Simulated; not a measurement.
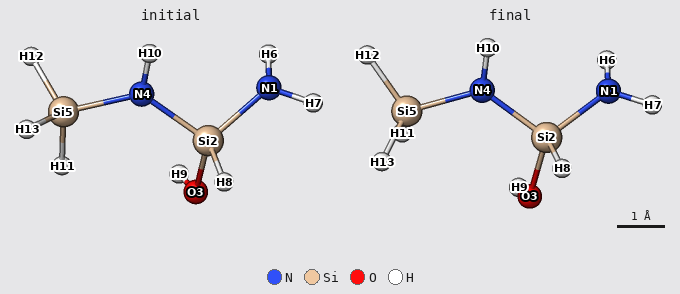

The structure of Si$_{2}$N$_{2}$H$_{8}$O before (left) and after (right) a relaxation, at one scale.

Style: ball-and-stick. Shown at a tilt.

The start comes from PBE-D4/def2-SVP.

These are results of an electronic-structure code, RKS PBE0-D4/def2-TZVP, not measurements. Set-up: force threshold 0.005 eV/Å; at most 150 steps.

### Describe what moved and what it gained.

After 22 accepted moves (23 points after the start) the energy has fallen by 2.56 kcal/mol. Largest force component: 0.73 eV/Å at the start, 0.0025 eV/Å at the end. The line search rejected the trial step at point 14 of the run, counted from 0. The largest moves after the best rigid fit, 0.90 Å, are those of H11 and H13. Largest moves by element: H 0.90 Å, O 0.40 Å, N 0.16 Å, Si 0.14 Å. Some distances before and after: Si2–O3 1.683 → 1.648 Å, Si2–N4 1.753 → 1.719 Å, N1–Si2 1.735 → 1.705 Å, N4–Si5 1.753 → 1.728 Å. Bond angles that change, for instance: N4–Si5–H11 107.7° → 111.2°, Si2–N4–H10 112.8° → 116.3°, Si2–O3–H9 114.7° → 117.9°. Among other motions, groups turn about N4–Si5 by about 40°.

Timing: the PBE0-D4/def2-TZVP relaxation behind this (13 atoms in its input) took 82 s of wall time on 4 threads of AMD EPYC 7B13. Command: `dft run in.yaml --threads 4 --pin off --events-out ev --progress --plain --max-ram 10444MiB`. The host was shared with other jobs. The program was a development build.
